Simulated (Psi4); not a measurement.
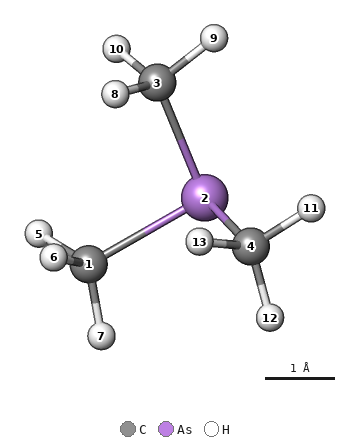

**Figure 1.** The structure as given in the input (ball-and-stick view, seen at a tilt; atoms are numbered from 1 in the order of the input). Bond lengths as drawn: As–C 1.96 Å and C–H 1.09 to 1.25 Å.

Run report: C3H9As, single-point calculation

System: C3H9As.
Method: B3LYP/def2-SVP, RKS, dispersion D3(BJ) (Psi4 1.11).

## Input (calc.dat)
```
memory 1600 mb

molecule molecule1 {
  0 1
  C     -0.668969     1.293963    -0.703909
  As     0.508471    -0.274627    -0.822489
  C      1.318411    -0.100047     0.959201
  C     -0.838949    -1.621327    -0.341079
  H      0.022340     2.338700    -0.772010
  H     -1.232369     1.294373     0.231461
  H     -1.364989     1.287833    -1.544039
  H      0.555141     0.039483     1.727501
  H      1.895711    -0.998237     1.183431
  H      1.996881     0.754313     0.965661
  H     -0.346489    -2.579207    -0.167139
  H     -1.541049    -1.741647    -1.167439
  H     -1.385929    -1.328387     0.557441
  symmetry c1
}

set {
  reference rks
}

energy("b3lyp-d3(bj)/def2-SVP")
```

Run on 1 thread of Intel Xeon @ 2.50GHz (Skylake/Cascade Lake), 176 GiB of memory available, shared host.

Run as:
```bash
psi4 -i calc.dat -o calc.out -n 1
```

## The program's output
```
Psi4 1.11 release

   => Loading Basis Set <=

    Name: DEF2-SVP
    Role: ORBITAL
    Keyword: BASIS

   => B3LYP-D3(BJ): Empirical Dispersion <=

        s6 =       1.000000
        s8 =       1.988900
        a1 =       0.398100
        a2 =       4.421100

         ---------------------------------------------------------
                                   SCF
                              RKS Reference
                        1 Threads,   1525 MiB Core
         ---------------------------------------------------------

  ==> Geometry <==

    Molecular point group: c1
    Full point group: C1

    Geometry (in Angstrom), charge = 0, multiplicity = 1:

       Center              X                  Y                   Z               Mass
    ------------   -----------------  -----------------  -----------------  -----------------
         C           -0.955735246815     1.516015264687    -0.190301327645    12.000000000000
         AS           0.221704753185    -0.052574735313    -0.308881327645    74.921594570000
         C            1.031644753185     0.122005264687     1.472808672355    12.000000000000
         C           -1.125715246815    -1.399274735313     0.172528672355    12.000000000000
         H           -0.264426246815     2.560752264687    -0.258402327645     1.007825032230
         H           -1.519135246815     1.516425264687     0.745068672355     1.007825032230
         H           -1.651755246815     1.509885264687    -1.030431327645     1.007825032230
         H            0.268374753185     0.261535264687     2.241108672355     1.007825032230
         H            1.608944753185    -0.776184735313     1.697038672355     1.007825032230
         H            1.710114753185     0.976365264687     1.479268672355     1.007825032230
         H           -0.633255246815    -2.357154735313     0.346468672355     1.007825032230
         H           -1.827815246815    -1.519594735313    -0.653831327645     1.007825032230
         H           -1.672695246815    -1.106334735313     1.071048672355     1.007825032230

  Running in c1 symmetry.

  Rotational constants: A =      0.15789  B =      0.15671  C =      0.11414 [cm^-1]
  Rotational constants: A =   4733.43896  B =   4698.01440  C =   3421.93031 [MHz]
  Nuclear repulsion =  290.164761910762252

  Charge       = 0
  Multiplicity = 1
  Electrons    = 60
  Nalpha       = 30
  Nbeta        = 30

  ==> Algorithm <==

  SCF Algorithm Type is DF.
  DIIS enabled.
  MOM disabled.
  Fractional occupation disabled.
  Guess Type is SAD.
  Energy threshold   = 1.00e-06
  Density threshold  = 1.00e-06
  Integral threshold = 1.00e-12

  ==> Primary Basis <==

  Basis Set: DEF2-SVP
    Blend: DEF2-SVP
    Number of shells: 57
    Number of basis functions: 119
    Number of Cartesian functions: 125
    Spherical Harmonics?: true
    Max angular momentum: 2

  ==> DFT Potential <==

   => LibXC <=

    Version 7.1.2

   => Composite Functional: B3LYP-D3BJ2B <=

    B3LYP-d3bj2b Hyb-GGA Exchange-Correlation Functional

    Deriv               =              1
    GGA                 =           TRUE
    Meta                =          FALSE

    Exchange Hybrid     =           TRUE
    MP2 Hybrid          =          FALSE

   => Exchange Functionals <=

    0.0800   Slater exchange
    0.7200         Becke 88

   => Exact (HF) Exchange <=

    0.2000               HF

   => Correlation Functionals <=

    0.1900   Vosko, Wilk & Nusair (VWN5_RPA)
    0.8100   Lee, Yang & Parr

   => LibXC Density Thresholds  <==

    XC_HYB_GGA_XC_B3LYP:  1.00E-15

   => Molecular Quadrature <=

    Radial Scheme          =       TREUTLER
    Pruning Scheme         =           NONE
    Nuclear Scheme         =       TREUTLER

    Blocking Scheme        =         OCTREE
    BS radius alpha        =              1
    Pruning alpha          =              1
    Radial Points          =             75
    Spherical Points       =            302
    Total Points           =         277945
    Total Blocks           =           2105
    Max Points             =            256
    Max Functions          =            117
    Weights Tolerance      =       1.00E-15

   => Loading Basis Set <=

    Name: (DEF2-SVP AUX)
    Role: JKFIT
    Keyword: DF_BASIS_SCF

  ==> Integral Setup <==

  DFHelper Memory: AOs need 0.075 GiB; user supplied 0.410 GiB.
  SCF_SUBTYPE=INCORE selected. In-core MEM_DF algorithm will be used.
  Using in-core AOs.

  ==> MemDFJK: Density-Fitted J/K Matrices <==

    J tasked:                   Yes
    K tasked:                   Yes
    wK tasked:                   No
    Memory [MiB]:               419
    Algorithm:                 Core
    Schwarz Cutoff:           1E-12
    Mask sparsity (%):       0.8898
    Fitting Condition:        1E-10

   => Auxiliary Basis Set <=

  Basis Set: (DEF2-SVP AUX)
    Blend: DEF2-UNIVERSAL-JKFIT
    Number of shells: 189
    Number of basis functions: 653
    Number of Cartesian functions: 818
    Spherical Harmonics?: true
    Max angular momentum: 5

  Cached 100.0% of DFT collocation blocks in 0.708 [GiB].

  Minimum eigenvalue in the overlap matrix is 2.8084592025E-03.
  Reciprocal condition number of the overlap matrix is 4.8141445809E-04.
    Using symmetric orthogonalization.

  ==> Pre-Iterations <==

  SCF Guess: Superposition of Atomic Densities via on-the-fly atomic UHF (no occupation information).

   -------------------------
    Irrep   Nso     Nmo
   -------------------------
     A        119     119
   -------------------------
    Total     119     119
   -------------------------

  ==> Iterations <==

                           Total Energy        Delta E     RMS |[F,P]|

   @DF-RKS iter SAD: -2351.52293424943537   -2.35152e+03   0.00000e+00
   @DF-RKS iter   1: -2354.04415906722988   -2.52122e+00   1.95708e-02 ADIIS/DIIS
   @DF-RKS iter   2: -2353.53769923920754    5.06460e-01   2.51357e-02 ADIIS/DIIS
   @DF-RKS iter   3: -2355.29846659086525   -1.76077e+00   7.24039e-04 ADIIS/DIIS
   @DF-RKS iter   4: -2355.29989050781705   -1.42392e-03   4.10696e-04 ADIIS/DIIS
   @DF-RKS iter   5: -2355.30117403564145   -1.28353e-03   8.48556e-05 DIIS
   @DF-RKS iter   6: -2355.30123118351412   -5.71479e-05   1.39091e-05 DIIS
   @DF-RKS iter   7: -2355.30123260332266   -1.41981e-06   3.67292e-06 DIIS
   @DF-RKS iter   8: -2355.30123270720787   -1.03885e-07   1.28960e-06 DIIS
   @DF-RKS iter   9: -2355.30123271948514   -1.22773e-08   2.21718e-07 DIIS
  Energy and wave function converged.

  ==> Post-Iterations <==

   Electrons on quadrature grid:
      Ntotal   =   59.9999718766 ; deviation = -2.812e-05

    Orbital Energies [Eh]
    ---------------------

    Doubly Occupied:

       1A   -425.782357     2A    -53.793309     3A    -48.095110
       4A    -48.095086     5A    -48.093582     6A    -10.192968
       7A    -10.179631     8A    -10.178998     9A     -6.967870
      10A     -5.028860    11A     -5.028792    12A     -5.023028
      13A     -1.618610    14A     -1.618577    15A     -1.613916
      16A     -1.613874    17A     -1.611730    18A     -0.738231
      19A     -0.675777    20A     -0.667430    21A     -0.526741
      22A     -0.428998    23A     -0.417585    24A     -0.410405
      25A     -0.396543    26A     -0.395125    27A     -0.377730
      28A     -0.311317    29A     -0.308728    30A     -0.228799

    Virtual:

      31A      0.043837    32A      0.049567    33A      0.050314
      34A      0.089149    35A      0.103302    36A      0.117684
      37A      0.125403    38A      0.129636    39A      0.137795
      40A      0.160432    41A      0.165400    42A      0.165953
      43A      0.328330    44A      0.335730    45A      0.351552
      46A      0.387177    47A      0.414177    48A      0.415214
      49A      0.507356    50A      0.512756    51A      0.513780
      52A      0.538024    53A      0.564030    54A      0.572533
      55A      0.589226    56A      0.599088    57A      0.600721
      58A      0.629856    59A      0.636440    60A      0.660203
      61A      0.680554    62A      0.685686    63A      0.690820
      64A      0.694756    65A      0.706617    66A      0.708529
      67A      0.765003    68A      0.818176    69A      0.899449
      70A      0.901041    71A      0.997040    72A      1.012563
      73A      1.185955    74A      1.227252    75A      1.234043
      76A      1.299327    77A      1.304759    78A      1.366340
      79A      1.499273    80A      1.530596    81A      1.531538
      82A      1.647292    83A      1.736798    84A      1.750975
      85A      1.751779    86A      1.764583    87A      1.772889
      88A      1.806600    89A      1.844871    90A      1.881206
      91A      1.896766    92A      1.940217    93A      1.948253
      94A      1.948858    95A      1.979773    96A      1.985328
      97A      2.164965    98A      2.223053    99A      2.234425
     100A      2.341339   101A      2.405214   102A      2.432534
     103A      2.443533   104A      2.449300   105A      2.454862
     106A      2.548691   107A      2.683794   108A      2.703454
     109A      2.830652   110A      2.863454   111A      2.871112
     112A      2.887643   113A      2.921557   114A      2.934622
     115A      2.943554   116A      2.968292   117A      2.972767
     118A      3.090953   119A      3.095224

    Final Occupation by Irrep:
              A
    DOCC [    30 ]
    NA   [    30 ]
    NB   [    30 ]

  @DF-RKS Final Energy: -2355.30123271948514

   => Energetics <=

    Nuclear Repulsion Energy =            290.1647619107622518
    One-Electron Energy =               -3851.7317459436817444
    Two-Electron Energy =                1288.9820925292101492
    DFT Exchange-Correlation Energy =     -82.6982313832037903
    Empirical Dispersion Energy =          -0.0181098325721859
    VV10 Nonlocal Energy =                  0.0000000000000000
    Total Energy =                      -2355.3012327194851423

Computation Completed

Properties will be evaluated at   0.000000,   0.000000,   0.000000 [a0]

Properties computed using the SCF density matrix

 Multipole Moments:

 ------------------------------------------------------------------------------------
     Multipole            Electronic (a.u.)      Nuclear  (a.u.)        Total (a.u.)
 ------------------------------------------------------------------------------------

 L = 1.  Multiply by 2.5417464519 to convert [e a0] to [Debye]
 Dipole X            :          5.3788979           -5.6015750           -0.2226771
 Dipole Y            :         -1.4366727            1.4422444            0.0055717
 Dipole Z            :         -7.5921082            7.8886038            0.2964956
 Magnitude           :                                                    0.3708446

 ------------------------------------------------------------------------------------

	total time  =         19 seconds =       0.32 minutes

    Psi4 run time: 0:00:18.89
```

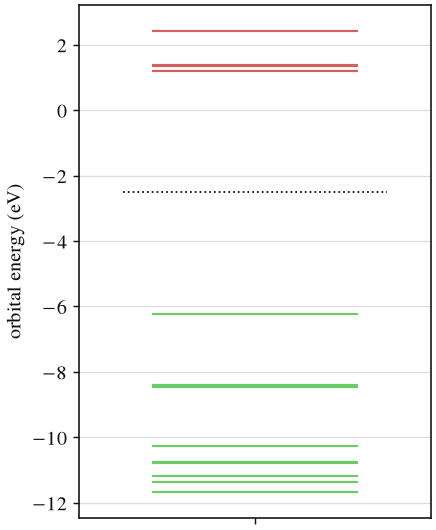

**Figure 2.** Orbital energies near the frontier; the dotted line parts filled from empty levels, and levels within 0.02 eV of each other stand side by side. Highest filled −6.23 eV, lowest empty 1.19 eV, 7.42 eV apart.

## Results in brief

| quantity | value |
| --- | --- |
| outcome | converged |
| total energy | −2355.301233 hartree |
| dispersion energy | −0.018110 hartree |
| basis functions | 119 |
| HOMO | −6.23 eV |
| LUMO | 1.19 eV |
| dipole moment | 0.94 D |
| wall time | 21 s |
| peak memory | 1 GiB |
